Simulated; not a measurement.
**ZnH4O2: molecular dynamics (part 1 of 3)**

The run: molecular dynamics of ZnH4O2. Method and program: RKS BLYP-D4/def2-SVP.

It belongs to a series of runs on one base structure; here: dynamics from the highest image of the converged band. Figures and captions count atoms from 1; the log counts them from 0 in places.

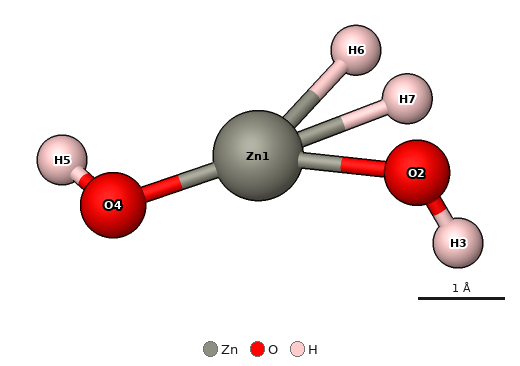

*The starting structure (ball-and-stick view, seen at a tilt; atoms are numbered from 1 in the order of the input). Sticks mark near contacts.*

**Input**
```yaml
crystal:
  periodic: [false, false, false]
  atoms:
    - { symbol: Zn, position_ang: [0.249409, -0.202694, -0.027509] }
    - { symbol: O, position_ang: [0.043679, 0.203103, 1.892113] }
    - { symbol: H, position_ang: [-0.559004, -0.358155, 2.425642] }
    - { symbol: O, position_ang: [-0.539706, -0.237601, -1.648665] }
    - { symbol: H, position_ang: [0.094229, -0.510452, -2.34132] }
    - { symbol: H, position_ang: [1.885243, -0.610449, 0.913128] }
    - { symbol: H, position_ang: [1.20425, -0.324352, 1.61441] }
basis:
  gaussian: { orbitals: def2-SVP }
hamiltonian:
  xc: blyp
  dispersion: d4
md:
  timestep: 0.5
  n_steps: 200
  ensemble: nve
  temperature: 100.0
  initial_velocities: maxwell_boltzmann
  seed: 3320
```

Machine: 1 thread of Arm Neoverse V2, 24 GiB of memory available, shared host.

Launch command:
```bash
dft run input.yaml --threads 1 --pin off --max-ram 2048MiB --backend cpu --events-out ev --progress --plain --runs-dir out
```

**What the program printed**
```
Engine: dft, aarch64-unknown-linux-gnu
Functional definition: BLYP
  parameter beta = 0.0042
  parameter a = 0.04918
  parameter b = 0.132
  parameter c = 0.2533
  parameter d = 0.349
  exchange = b88_x(beta = beta)
  correlation = lyp_c(a = a, b = b, c = c, d = d)
876 factors; their error is unknown
mean field evaluation 1: about -52553.3851 eV, gradient 9.6e1 eV
mean field evaluation 2: about -52406.2413 eV, gradient 2.5e2 eV
mean field evaluation 4: about -52566.1811 eV, gradient 4.0e1 eV
mean field evaluation 8: about -52569.0206 eV, gradient 1.7e-1 eV
mean field evaluation 16: about -52568.9842 eV, gradient 1.1e-4 eV
mean field -52568.98415049 eV, -1931.8745349932 hartree, gradient 2.8e-5 eV, S^2 0.000000; 0 other end points of the search recorded, 0 dependent functions left out
the calculation of the forces begins
reference -52568.98447245 eV, -1931.8745468251 hartree; 25, 25 occupied and 54, 54 virtual orbitals, 876 factors
md step     0: t =     0.00 fs  T =   100.0 K  F+E_penalty+E_count = -52569.18026061 eV  E_kin = 0.064630 eV  conserved = -52569.11563061 eV  (27 SCF iters)
these checks for a lower state are left out or cut short: starts, cluster_reference, orbital_swaps, neighbouring_geometries, increment
876 factors; their error is unknown
mean field -52568.98342437 eV, -1931.8745083089 hartree, gradient 7.0e-6 eV, S^2 0.000000; 0 other end points of the search recorded, 0 dependent functions left out
the calculation of the forces begins
reference -52568.98374636 eV, -1931.8745201418 hartree; 25, 25 occupied and 54, 54 virtual orbitals, 876 factors
md step     1: t =     0.50 fs  T =    99.4 K  F+E_penalty+E_count = -52569.17987066 eV  E_kin = 0.064244 eV  conserved = -52569.11562640 eV  (32 SCF iters, 3 dispersion substeps)
[... from here on the SCF iterations and repeated set-up lines of each step are left out, up to the last step ...]
md step     2: t =     1.00 fs  T =    97.2 K  F+E_penalty+E_count = -52569.17845063 eV  E_kin = 0.062834 eV  conserved = -52569.11561660 eV  (32 SCF iters, 3 dispersion substeps)
md step     3: t =     1.50 fs  T =    93.7 K  F+E_penalty+E_count = -52569.17615775 eV  E_kin = 0.060555 eV  conserved = -52569.11560312 eV  (32 SCF iters, 3 dispersion substeps)
md step     4: t =     2.00 fs  T =    89.2 K  F+E_penalty+E_count = -52569.17321001 eV  E_kin = 0.057622 eV  conserved = -52569.11558813 eV  (32 SCF iters, 3 dispersion substeps)
md step     5: t =     2.50 fs  T =    84.0 K  F+E_penalty+E_count = -52569.16985164 eV  E_kin = 0.054278 eV  conserved = -52569.11557321 eV  (33 SCF iters, 3 dispersion substeps)
md step     6: t =     3.00 fs  T =    78.6 K  F+E_penalty+E_count = -52569.16632709 eV  E_kin = 0.050768 eV  conserved = -52569.11555917 eV  (32 SCF iters, 3 dispersion substeps)
md step     7: t =     3.50 fs  T =    73.2 K  F+E_penalty+E_count = -52569.16286737 eV  E_kin = 0.047321 eV  conserved = -52569.11554617 eV  (32 SCF iters, 3 dispersion substeps)
md step     8: t =     4.00 fs  T =    68.3 K  F+E_penalty+E_count = -52569.15968623 eV  E_kin = 0.044152 eV  conserved = -52569.11553422 eV  (31 SCF iters, 3 dispersion substeps)
md step     9: t =     4.50 fs  T =    64.1 K  F+E_penalty+E_count = -52569.15697873 eV  E_kin = 0.041455 eV  conserved = -52569.11552368 eV  (32 SCF iters, 3 dispersion substeps)
md step    10: t =     5.00 fs  T =    61.0 K  F+E_penalty+E_count = -52569.15491471 eV  E_kin = 0.039399 eV  conserved = -52569.11551549 eV  (31 SCF iters, 3 dispersion substeps)
md step    11: t =     5.50 fs  T =    59.0 K  F+E_penalty+E_count = -52569.15362380 eV  E_kin = 0.038113 eV  conserved = -52569.11551097 eV  (32 SCF iters, 3 dispersion substeps)
md step    12: t =     6.00 fs  T =    58.3 K  F+E_penalty+E_count = -52569.15317448 eV  E_kin = 0.037663 eV  conserved = -52569.11551140 eV  (32 SCF iters, 3 dispersion substeps)
md step    13: t =     6.50 fs  T =    58.9 K  F+E_penalty+E_count = -52569.15355424 eV  E_kin = 0.038037 eV  conserved = -52569.11551742 eV  (32 SCF iters, 3 dispersion substeps)
md step    14: t =     7.00 fs  T =    60.5 K  F+E_penalty+E_count = -52569.15465978 eV  E_kin = 0.039131 eV  conserved = -52569.11552868 eV  (33 SCF iters, 3 dispersion substeps)
md step    15: t =     7.50 fs  T =    63.1 K  F+E_penalty+E_count = -52569.15630328 eV  E_kin = 0.040760 eV  conserved = -52569.11554370 eV  (32 SCF iters, 3 dispersion substeps)
md step    16: t =     8.00 fs  T =    66.0 K  F+E_penalty+E_count = -52569.15823650 eV  E_kin = 0.042676 eV  conserved = -52569.11556020 eV  (32 SCF iters, 3 dispersion substeps)
md step    17: t =     8.50 fs  T =    69.0 K  F+E_penalty+E_count = -52569.16018810 eV  E_kin = 0.044612 eV  conserved = -52569.11557562 eV  (28 SCF iters, 3 dispersion substeps)
md step    18: t =     9.00 fs  T =    71.7 K  F+E_penalty+E_count = -52569.16190555 eV  E_kin = 0.046318 eV  conserved = -52569.11558789 eV  (32 SCF iters, 3 dispersion substeps)
md step    19: t =     9.50 fs  T =    73.6 K  F+E_penalty+E_count = -52569.16319038 eV  E_kin = 0.047595 eV  conserved = -52569.11559570 eV  (32 SCF iters, 3 dispersion substeps)
md step    20: t =    10.00 fs  T =    74.8 K  F+E_penalty+E_count = -52569.16391931 eV  E_kin = 0.048320 eV  conserved = -52569.11559903 eV  (32 SCF iters, 3 dispersion substeps)
md step    21: t =    10.50 fs  T =    75.0 K  F+E_penalty+E_count = -52569.16404648 eV  E_kin = 0.048447 eV  conserved = -52569.11559898 eV  (32 SCF iters, 3 dispersion substeps)
md step    22: t =    11.00 fs  T =    74.3 K  F+E_penalty+E_count = -52569.16358931 eV  E_kin = 0.047993 eV  conserved = -52569.11559623 eV  (32 SCF iters, 3 dispersion substeps)
md step    23: t =    11.50 fs  T =    72.7 K  F+E_penalty+E_count = -52569.16260959 eV  E_kin = 0.047017 eV  conserved = -52569.11559224 eV  (33 SCF iters, 3 dispersion substeps)
md step    24: t =    12.00 fs  T =    70.6 K  F+E_penalty+E_count = -52569.16119317 eV  E_kin = 0.045606 eV  conserved = -52569.11558693 eV  (32 SCF iters, 3 dispersion substeps)
md step    25: t =    12.50 fs  T =    67.9 K  F+E_penalty+E_count = -52569.15944170 eV  E_kin = 0.043861 eV  conserved = -52569.11558022 eV  (32 SCF iters, 3 dispersion substeps)
md step    26: t =    13.00 fs  T =    64.8 K  F+E_penalty+E_count = -52569.15747208 eV  E_kin = 0.041900 eV  conserved = -52569.11557214 eV  (32 SCF iters, 3 dispersion substeps)
md step    27: t =    13.50 fs  T =    61.7 K  F+E_penalty+E_count = -52569.15541921 eV  E_kin = 0.039857 eV  conserved = -52569.11556254 eV  (24 SCF iters, 3 dispersion substeps)
md step    28: t =    14.00 fs  T =    58.6 K  F+E_penalty+E_count = -52569.15343654 eV  E_kin = 0.037884 eV  conserved = -52569.11555210 eV  (24 SCF iters, 3 dispersion substeps)
md step    29: t =    14.50 fs  T =    55.9 K  F+E_penalty+E_count = -52569.15168661 eV  E_kin = 0.036145 eV  conserved = -52569.11554206 eV  (24 SCF iters, 3 dispersion substeps)
md step    30: t =    15.00 fs  T =    53.8 K  F+E_penalty+E_count = -52569.15032260 eV  E_kin = 0.034789 eV  conserved = -52569.11553397 eV  (24 SCF iters, 3 dispersion substeps)
md step    31: t =    15.50 fs  T =    52.5 K  F+E_penalty+E_count = -52569.14946574 eV  E_kin = 0.033937 eV  conserved = -52569.11552907 eV  (24 SCF iters, 3 dispersion substeps)
md step    32: t =    16.00 fs  T =    52.1 K  F+E_penalty+E_count = -52569.14918651 eV  E_kin = 0.033659 eV  conserved = -52569.11552795 eV  (24 SCF iters, 3 dispersion substeps)
md step    33: t =    16.50 fs  T =    52.6 K  F+E_penalty+E_count = -52569.14949638 eV  E_kin = 0.033966 eV  conserved = -52569.11553028 eV  (32 SCF iters, 3 dispersion substeps)
md step    34: t =    17.00 fs  T =    53.9 K  F+E_penalty+E_count = -52569.15035333 eV  E_kin = 0.034818 eV  conserved = -52569.11553499 eV  (32 SCF iters, 3 dispersion substeps)
md step    35: t =    17.50 fs  T =    55.9 K  F+E_penalty+E_count = -52569.15167897 eV  E_kin = 0.036138 eV  conserved = -52569.11554063 eV  (32 SCF iters, 3 dispersion substeps)
md step    36: t =    18.00 fs  T =    58.5 K  F+E_penalty+E_count = -52569.15338111 eV  E_kin = 0.037835 eV  conserved = -52569.11554594 eV  (29 SCF iters, 3 dispersion substeps)
md step    37: t =    18.50 fs  T =    61.6 K  F+E_penalty+E_count = -52569.15537305 eV  E_kin = 0.039823 eV  conserved = -52569.11555002 eV  (32 SCF iters, 3 dispersion substeps)
md step    38: t =    19.00 fs  T =    65.0 K  F+E_penalty+E_count = -52569.15758436 eV  E_kin = 0.042031 eV  conserved = -52569.11555322 eV  (32 SCF iters, 3 dispersion substeps)
md step    39: t =    19.50 fs  T =    68.7 K  F+E_penalty+E_count = -52569.15995880 eV  E_kin = 0.044402 eV  conserved = -52569.11555662 eV  (32 SCF iters, 3 dispersion substeps)
md step    40: t =    20.00 fs  T =    72.5 K  F+E_penalty+E_count = -52569.16244358 eV  E_kin = 0.046883 eV  conserved = -52569.11556028 eV  (32 SCF iters, 3 dispersion substeps)
md step    41: t =    20.50 fs  T =    76.5 K  F+E_penalty+E_count = -52569.16498153 eV  E_kin = 0.049418 eV  conserved = -52569.11556397 eV  (32 SCF iters, 3 dispersion substeps)
md step    42: t =    21.00 fs  T =    80.4 K  F+E_penalty+E_count = -52569.16751194 eV  E_kin = 0.051944 eV  conserved = -52569.11556758 eV  (32 SCF iters, 3 dispersion substeps)
md step    43: t =    21.50 fs  T =    84.2 K  F+E_penalty+E_count = -52569.16998249 eV  E_kin = 0.054413 eV  conserved = -52569.11556928 eV  (32 SCF iters, 3 dispersion substeps)
md step    44: t =    22.00 fs  T =    87.9 K  F+E_penalty+E_count = -52569.17237548 eV  E_kin = 0.056808 eV  conserved = -52569.11556715 eV  (32 SCF iters, 3 dispersion substeps)
md step    45: t =    22.50 fs  T =    91.6 K  F+E_penalty+E_count = -52569.17473589 eV  E_kin = 0.059176 eV  conserved = -52569.11556006 eV  (33 SCF iters, 3 dispersion substeps)
md step    46: t =    23.00 fs  T =    95.4 K  F+E_penalty+E_count = -52569.17719040 eV  E_kin = 0.061643 eV  conserved = -52569.11554772 eV  (31 SCF iters, 3 dispersion substeps)
md step    47: t =    23.50 fs  T =    99.7 K  F+E_penalty+E_count = -52569.17995046 eV  E_kin = 0.064419 eV  conserved = -52569.11553109 eV  (31 SCF iters, 3 dispersion substeps)
md step    48: t =    24.00 fs  T =   104.9 K  F+E_penalty+E_count = -52569.18329621 eV  E_kin = 0.067784 eV  conserved = -52569.11551232 eV  (31 SCF iters, 3 dispersion substeps)
md step    49: t =    24.50 fs  T =   111.5 K  F+E_penalty+E_count = -52569.18754493 eV  E_kin = 0.072051 eV  conserved = -52569.11549390 eV  (31 SCF iters, 3 dispersion substeps)
md step    50: t =    25.00 fs  T =   120.0 K  F+E_penalty+E_count = -52569.19301289 eV  E_kin = 0.077534 eV  conserved = -52569.11547846 eV  (31 SCF iters, 3 dispersion substeps)
md step    51: t =    25.50 fs  T =   130.8 K  F+E_penalty+E_count = -52569.19997758 eV  E_kin = 0.084509 eV  conserved = -52569.11546815 eV  (31 SCF iters, 3 dispersion substeps)
md step    52: t =    26.00 fs  T =   144.2 K  F+E_penalty+E_count = -52569.20864593 eV  E_kin = 0.093181 eV  conserved = -52569.11546510 eV  (31 SCF iters, 3 dispersion substeps)
md step    53: t =    26.50 fs  T =   160.4 K  F+E_penalty+E_count = -52569.21912738 eV  E_kin = 0.103656 eV  conserved = -52569.11547142 eV  (31 SCF iters, 3 dispersion substeps)
md step    54: t =    27.00 fs  T =   179.4 K  F+E_penalty+E_count = -52569.23140938 eV  E_kin = 0.115920 eV  conserved = -52569.11548935 eV  (31 SCF iters, 3 dispersion substeps)
md step    55: t =    27.50 fs  T =   200.9 K  F+E_penalty+E_count = -52569.24533460 eV  E_kin = 0.129813 eV  conserved = -52569.11552128 eV  (29 SCF iters, 3 dispersion substeps)
md step    56: t =    28.00 fs  T =   224.4 K  F+E_penalty+E_count = -52569.26058463 eV  E_kin = 0.145018 eV  conserved = -52569.11556666 eV  (31 SCF iters, 3 dispersion substeps)
md step    57: t =    28.50 fs  T =   249.2 K  F+E_penalty+E_count = -52569.27669787 eV  E_kin = 0.161077 eV  conserved = -52569.11562104 eV  (31 SCF iters, 3 dispersion substeps)
md step    58: t =    29.00 fs  T =   274.6 K  F+E_penalty+E_count = -52569.29314970 eV  E_kin = 0.177477 eV  conserved = -52569.11567239 eV  (31 SCF iters, 3 dispersion substeps)
md step    59: t =    29.50 fs  T =   299.9 K  F+E_penalty+E_count = -52569.30952641 eV  E_kin = 0.193824 eV  conserved = -52569.11570218 eV  (31 SCF iters, 3 dispersion substeps)
md step    60: t =    30.00 fs  T =   325.0 K  F+E_penalty+E_count = -52569.32577100 eV  E_kin = 0.210079 eV  conserved = -52569.11569207 eV  (31 SCF iters, 3 dispersion substeps)
md step    61: t =    30.50 fs  T =   350.9 K  F+E_penalty+E_count = -52569.34239409 eV  E_kin = 0.226755 eV  conserved = -52569.11563873 eV  (31 SCF iters, 3 dispersion substeps)
md step    62: t =    31.00 fs  T =   378.9 K  F+E_penalty+E_count = -52569.36045212 eV  E_kin = 0.244884 eV  conserved = -52569.11556787 eV  (31 SCF iters, 3 dispersion substeps)
md step    63: t =    31.50 fs  T =   410.9 K  F+E_penalty+E_count = -52569.38112044 eV  E_kin = 0.265589 eV  conserved = -52569.11553175 eV  (31 SCF iters, 3 dispersion substeps)
md step    64: t =    32.00 fs  T =   447.7 K  F+E_penalty+E_count = -52569.40492243 eV  E_kin = 0.289341 eV  conserved = -52569.11558179 eV  (30 SCF iters, 3 dispersion substeps)
md step    65: t =    32.50 fs  T =   487.8 K  F+E_penalty+E_count = -52569.43102061 eV  E_kin = 0.315291 eV  conserved = -52569.11572920 eV  (29 SCF iters, 3 dispersion substeps)
md step    66: t =    33.00 fs  T =   527.9 K  F+E_penalty+E_count = -52569.45711202 eV  E_kin = 0.341183 eV  conserved = -52569.11592855 eV  (29 SCF iters, 3 dispersion substeps)
md step    67: t =    33.50 fs  T =   563.3 K  F+E_penalty+E_count = -52569.48014291 eV  E_kin = 0.364041 eV  conserved = -52569.11610176 eV  (29 SCF iters, 3 dispersion substeps)
md step    68: t =    34.00 fs  T =   590.0 K  F+E_penalty+E_count = -52569.49749022 eV  E_kin = 0.381307 eV  conserved = -52569.11618277 eV  (28 SCF iters, 3 dispersion substeps)
md step    69: t =    34.50 fs  T =   606.2 K  F+E_penalty+E_count = -52569.50796283 eV  E_kin = 0.391814 eV  conserved = -52569.11614845 eV  (28 SCF iters, 3 dispersion substeps)
md step    70: t =    35.00 fs  T =   612.9 K  F+E_penalty+E_count = -52569.51216586 eV  E_kin = 0.396147 eV  conserved = -52569.11601926 eV  (28 SCF iters, 3 dispersion substeps)
md step    71: t =    35.50 fs  T =   613.3 K  F+E_penalty+E_count = -52569.51219677 eV  E_kin = 0.396356 eV  conserved = -52569.11584099 eV  (27 SCF iters, 3 dispersion substeps)
md step    72: t =    36.00 fs  T =   611.6 K  F+E_penalty+E_count = -52569.51093189 eV  E_kin = 0.395267 eV  conserved = -52569.11566501 eV  (28 SCF iters, 3 dispersion substeps)
md step    73: t =    36.50 fs  T =   612.2 K  F+E_penalty+E_count = -52569.51120921 eV  E_kin = 0.395672 eV  conserved = -52569.11553695 eV  (27 SCF iters, 3 dispersion substeps)
md step    74: t =    37.00 fs  T =   618.3 K  F+E_penalty+E_count = -52569.51510979 eV  E_kin = 0.399623 eV  conserved = -52569.11548722 eV  (28 SCF iters, 3 dispersion substeps)
md step    75: t =    37.50 fs  T =   631.2 K  F+E_penalty+E_count = -52569.52345845 eV  E_kin = 0.407929 eV  conserved = -52569.11552994 eV  (27 SCF iters, 3 dispersion substeps)
md step    76: t =    38.00 fs  T =   649.8 K  F+E_penalty+E_count = -52569.53560625 eV  E_kin = 0.419949 eV  conserved = -52569.11565679 eV  (28 SCF iters, 3 dispersion substeps)
md step    77: t =    38.50 fs  T =   671.1 K  F+E_penalty+E_count = -52569.54958698 eV  E_kin = 0.433756 eV  conserved = -52569.11583084 eV  (28 SCF iters, 3 dispersion substeps)
md step    78: t =    39.00 fs  T =   691.3 K  F+E_penalty+E_count = -52569.56274278 eV  E_kin = 0.446760 eV  conserved = -52569.11598255 eV  (28 SCF iters, 3 dispersion substeps)
md step    79: t =    39.50 fs  T =   706.8 K  F+E_penalty+E_count = -52569.57282839 eV  E_kin = 0.456802 eV  conserved = -52569.11602656 eV  (29 SCF iters, 3 dispersion substeps)
md step    80: t =    40.00 fs  T =   717.0 K  F+E_penalty+E_count = -52569.57930560 eV  E_kin = 0.463398 eV  conserved = -52569.11590710 eV  (29 SCF iters, 3 dispersion substeps)
md step    81: t =    40.50 fs  T =   724.8 K  F+E_penalty+E_count = -52569.58412268 eV  E_kin = 0.468465 eV  conserved = -52569.11565796 eV  (28 SCF iters, 3 dispersion substeps)
md step    82: t =    41.00 fs  T =   736.0 K  F+E_penalty+E_count = -52569.59111075 eV  E_kin = 0.475688 eV  conserved = -52569.11542304 eV  (28 SCF iters, 3 dispersion substeps)
md step    83: t =    41.50 fs  T =   755.7 K  F+E_penalty+E_count = -52569.60378320 eV  E_kin = 0.488405 eV  conserved = -52569.11537868 eV  (28 SCF iters, 3 dispersion substeps)
md step    84: t =    42.00 fs  T =   784.7 K  F+E_penalty+E_count = -52569.62273121 eV  E_kin = 0.507137 eV  conserved = -52569.11559432 eV  (28 SCF iters, 3 dispersion substeps)
md step    85: t =    42.50 fs  T =   818.0 K  F+E_penalty+E_count = -52569.64462712 eV  E_kin = 0.528663 eV  conserved = -52569.11596403 eV  (28 SCF iters, 3 dispersion substeps)
md step    86: t =    43.00 fs  T =   847.1 K  F+E_penalty+E_count = -52569.66378701 eV  E_kin = 0.547497 eV  conserved = -52569.11628970 eV  (28 SCF iters, 3 dispersion substeps)
md step    87: t =    43.50 fs  T =   864.5 K  F+E_penalty+E_count = -52569.67512322 eV  E_kin = 0.558699 eV  conserved = -52569.11642389 eV  (29 SCF iters, 3 dispersion substeps)
md step    88: t =    44.00 fs  T =   866.6 K  F+E_penalty+E_count = -52569.67641649 eV  E_kin = 0.560075 eV  conserved = -52569.11634119 eV  (29 SCF iters, 3 dispersion substeps)
md step    89: t =    44.50 fs  T =   855.2 K  F+E_penalty+E_count = -52569.66879534 eV  E_kin = 0.552684 eV  conserved = -52569.11611149 eV  (29 SCF iters, 3 dispersion substeps)
md step    90: t =    45.00 fs  T =   835.4 K  F+E_penalty+E_count = -52569.65573406 eV  E_kin = 0.539896 eV  conserved = -52569.11583793 eV  (30 SCF iters, 3 dispersion substeps)
md step    91: t =    45.50 fs  T =   813.7 K  F+E_penalty+E_count = -52569.64148188 eV  E_kin = 0.525875 eV  conserved = -52569.11560678 eV  (29 SCF iters, 3 dispersion substeps)
md step    92: t =    46.00 fs  T =   795.6 K  F+E_penalty+E_count = -52569.62966066 eV  E_kin = 0.514185 eV  conserved = -52569.11547555 eV  (30 SCF iters, 3 dispersion substeps)
md step    93: t =    46.50 fs  T =   784.2 K  F+E_penalty+E_count = -52569.62232200 eV  E_kin = 0.506852 eV  conserved = -52569.11546996 eV  (29 SCF iters, 3 dispersion substeps)
md step    94: t =    47.00 fs  T =   779.7 K  F+E_penalty+E_count = -52569.61952736 eV  E_kin = 0.503943 eV  conserved = -52569.11558430 eV  (28 SCF iters, 3 dispersion substeps)
md step    95: t =    47.50 fs  T =   779.3 K  F+E_penalty+E_count = -52569.61945703 eV  E_kin = 0.503679 eV  conserved = -52569.11577835 eV  (30 SCF iters, 3 dispersion substeps)
md step    96: t =    48.00 fs  T =   778.5 K  F+E_penalty+E_count = -52569.61909655 eV  E_kin = 0.503124 eV  conserved = -52569.11597241 eV  (31 SCF iters, 3 dispersion substeps)
md step    97: t =    48.50 fs  T =   772.8 K  F+E_penalty+E_count = -52569.61552792 eV  E_kin = 0.499469 eV  conserved = -52569.11605883 eV  (30 SCF iters, 3 dispersion substeps)
md step    98: t =    49.00 fs  T =   760.7 K  F+E_penalty+E_count = -52569.60759295 eV  E_kin = 0.491645 eV  conserved = -52569.11594750 eV  (29 SCF iters, 3 dispersion substeps)
md step    99: t =    49.50 fs  T =   745.1 K  F+E_penalty+E_count = -52569.59719528 eV  E_kin = 0.481553 eV  conserved = -52569.11564208 eV  (29 SCF iters, 3 dispersion substeps)
md step   100: t =    50.00 fs  T =   733.1 K  F+E_penalty+E_count = -52569.58912295 eV  E_kin = 0.473835 eV  conserved = -52569.11528828 eV  (30 SCF iters, 3 dispersion substeps)
md step   101: t =    50.50 fs  T =   732.9 K  F+E_penalty+E_count = -52569.58877507 eV  E_kin = 0.473665 eV  conserved = -52569.11511053 eV  (30 SCF iters, 3 dispersion substeps)
```

Timing: the BLYP-D4/def2-SVP dynamics run behind this (7 atoms in its input) took 6.9 min of wall time on one thread of Arm Neoverse V2. The machine was shared, and the program was a development build.
